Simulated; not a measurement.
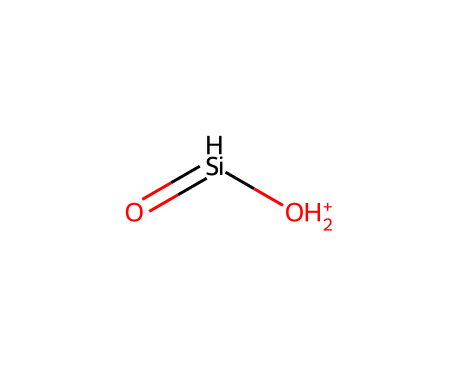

State: charge +1, singlet. The geometry was computed by an optimisation with PBE0-D4/def2-TZVP. No frequency run is at hand to confirm it as a minimum. Level of theory: RKS PBE0-D4/def2-TZVPP.

What does the calculation give?

The species is H3O2Si(+) (`O=[SiH][OH2+]`).
- HOMO energy (Kohn–Sham orbital): −14.62 eV
- LUMO energy (Kohn–Sham orbital): −7.44 eV
- HOMO–LUMO gap: 7.18 eV

Time and hardware: the PBE0-D4/def2-TZVPP run behind this (6 atoms in its input) took 1.1 s of wall time on 2 threads of Arm Neoverse V2. The host was shared with other jobs. The program was a development build.
